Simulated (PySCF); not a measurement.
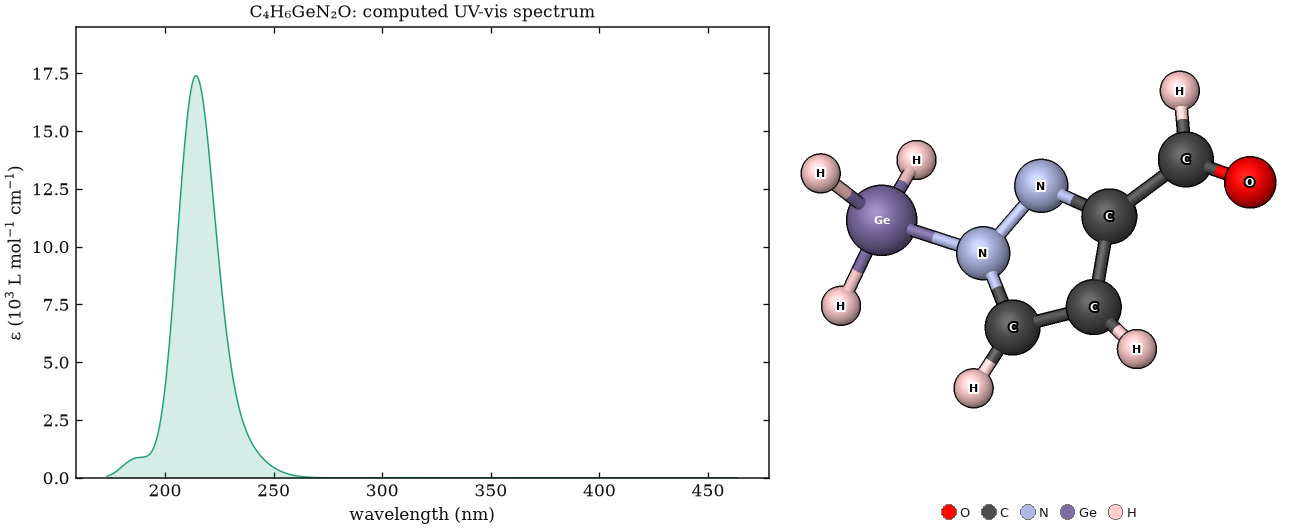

Computed absorption of C₄H₆GeN₂O, SMILES O=Cc1cc[n]([GeH3])n1, singlet. Vertical TDDFT excitations, PBE0/def2-SVPD in PySCF, at a GFN2-xTB geometry (no frequency check), gas phase. Only the first 8 singlet excitations are included; each is broadened by a Gaussian of 1/e half-width 0.33 eV.

Q: Where is the lowest singlet, and is it bright?

A: S1 lies at 3.87 eV (320 nm) with f = 0.000, mainly HOMO → LUMO (97 %); it is dark or nearly so.

Q: Which of the computed transitions is the brightest, and what character does the calculation give it?

A: S4 at 5.79 eV (214 nm), f = 0.351, mainly HOMO−2 → LUMO (92 %).

Q: List the transitions behind the spectrum.

A:
| state | E (eV) | λ (nm) | f | main character |
| --- | --- | --- | --- | --- |
| S1 | 3.87 | 320 | 0.000 | HOMO → LUMO (97 %) |
| S2 | 5.29 | 234 | 0.024 | HOMO−1 → LUMO (96 %) |
| S3 | 5.67 | 219 | 0.002 | HOMO−3 → LUMO (97 %) |
| S4 | 5.79 | 214 | 0.351 | HOMO−2 → LUMO (92 %) |
| S5 | 6.44 | 193 | 0.001 | HOMO → LUMO+2 (50 %) |
| S6 | 6.47 | 191 | 0.002 | HOMO−1 → LUMO+1 (98 %) |
| S7 | 6.62 | 187 | 0.001 | HOMO−2 → LUMO+1 (96 %) |
| S8 | 6.65 | 186 | 0.014 | HOMO → LUMO+1 (86 %) |

Note: the tight-binding geometry is rougher than a DFT one and adds to the error; one conformer of a flexible molecule; core orbitals are frozen in the response.

Cost: the TDDFT PBE0/def2-SVPD run behind this (14 atoms in its input) took 69 s (wall time) on one thread of Intel Xeon Platinum 8259CL, with a peak memory of 0.93 GiB. The host was shared with other jobs, which can slow a run.
